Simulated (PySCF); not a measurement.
GeBr (charge −1, triplet)

```xyz
2

Ge    0.0000    0.0000   -1.3095
Br    0.0000    0.0000    1.2265
```

Computed with PBE0/def2-TZVPPD, non-relativistic Hamiltonian with scalar-relativistic core potentials where named, at a bond length of 2.536 Å (PySCF).

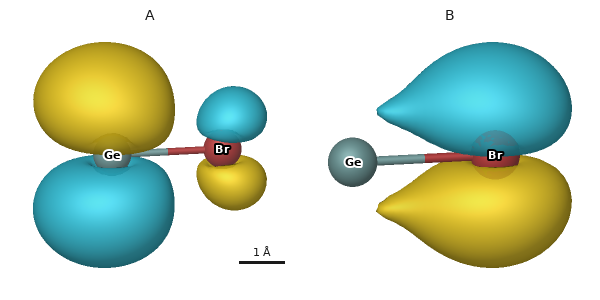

Figure 1. Two frontier α-spin orbitals, each drawn at the value that holds 80 % of its norm (yellow and cyan are the two phases), in no order; of a degenerate pair one member is drawn.

**Label each orbital by symmetry, say whether it is occupied, and order them by energy.**

Orbital B: π, occupied in this spin, −3.20 eV; mainly on Br (95 %).
Orbital A: π, occupied in this spin, 0.33 eV; mainly on Ge (90 %).

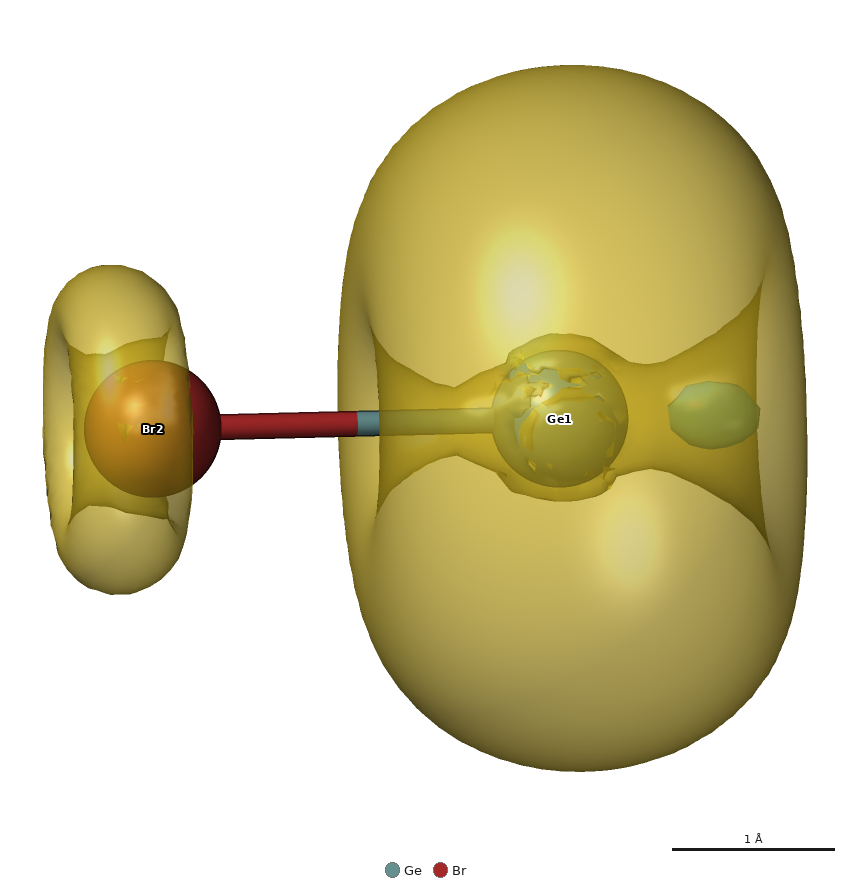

Figure 2. Isosurfaces of the spin density (α minus β) at +0.015 (yellow) and −0.015 e/Å³ (cyan), seen from one side.

**Describe the spin distribution.**

The unpaired spin (2 electrons) lies mostly on Ge1 (about 1.9) and Br2 (about 0.1), in electrons by Hirshfeld's partition.

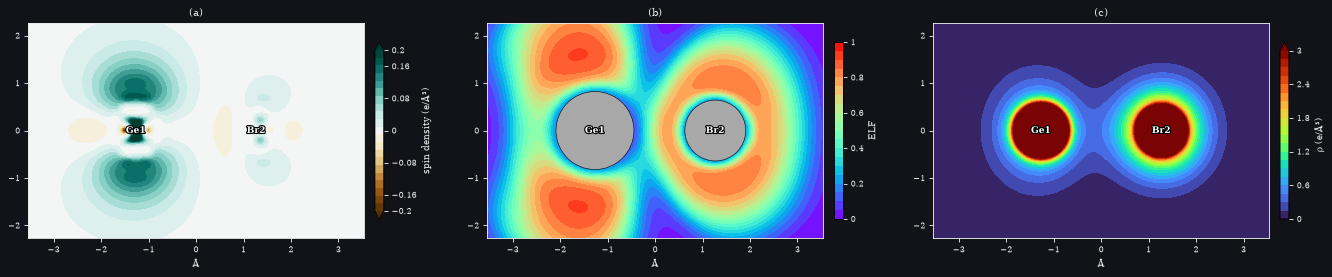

Figure 3. (a) spin density (α minus β); (b) electron localisation function; (c) total electron density on a plane that holds the molecular axis. Grey discs cover the atomic cores in the ELF map.

**Read the bonding off the picture.**

- Atoms in the plane: Ge and Br.
- Ge–Br (2.54 Å): ρ is about 0.44 e/Å³ halfway, with its minimum of 0.39 e/Å³ about 1.1 Å from Ge; the ELF peaks at about 0.80 in the valence shell of Br, 1.0 Å from its nucleus, and is about 0.60 at the midpoint.
- The ELF also peaks beside Br2, away from the bonds: non-bonding electrons, paired or unpaired.
